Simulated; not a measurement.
# Ligand exchange: C4H9I + InH2(OH) → C4H10O + InH2I

Species: C4H9I (tert-butyl iodide) `CC(C)(C)I`, singlet; InH2(OH), singlet; C4H10O (tert-butanol) `CC(C)(C)O`, singlet; InH2I `[InH2][I]`, singlet. The partners trade I for OH: C–I and In–OH bonds give way to C–OH and In–I.

Shapes, held fixed at every level: PBE0-D4/def2-TZVP. Flexible molecules stand in one conformer, not always the lowest. Programs: an electronic-structure code. Electronic energies: no zero-point or thermal term.

```csv
level,kind,ΔE (kJ/mol),less CCSD(T)/def2-TZVPP
PBE-D4/def2-TZVPP,GGA,-80.4,+0.5
r2SCAN-D4/def2-TZVPP,meta-GGA,-89.5,-8.6
PBE0-D4/def2-TZVPP,global hybrid,-95.7,-14.8
r2SCAN0-D4/def2-TZVPP,global hybrid,-101.3,-20.4
B2PLYP/def2-TZVPP,double hybrid,-85.9,-5.0
CCSD(T)/def2-SVP,coupled cluster or CI,-111.9,-31.0
CCSD(T)/def2-TZVPP,coupled cluster or CI,-80.9,0.0
```

The highest level, CCSD(T)/def2-TZVPP, gives ΔE = -80.9 kJ/mol; the levels span -111.9 to -80.4. The column of differences is taken from that level and isn't an error. No measured value is set beside it here. For atoms past krypton def2 sets carry core potentials with scalar relativity. Outer-core shells of I, In are correlated in most correlated rows, in sets that cover them unevenly.

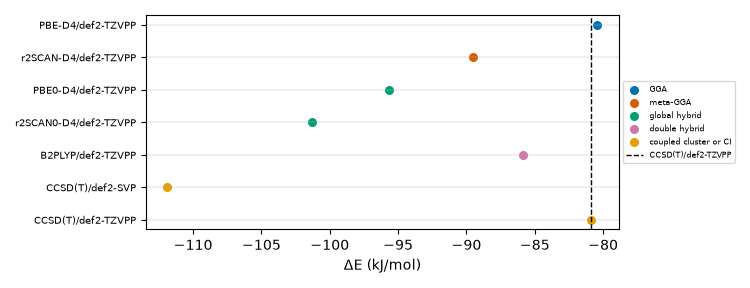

The values of the table, level by level.

Cost: 31 timed runs behind this (inputs of 4 to 15 atoms) took 0.96 s to 17 min of wall time each (median 3.7 s), on 2 to 4 threads of AMD EPYC 7R13 or Arm Neoverse V1 (where recorded), plus one NVIDIA H100 GPU for 8 of the runs. Some hosts and some GPUs were shared with other jobs. The program was a development build.
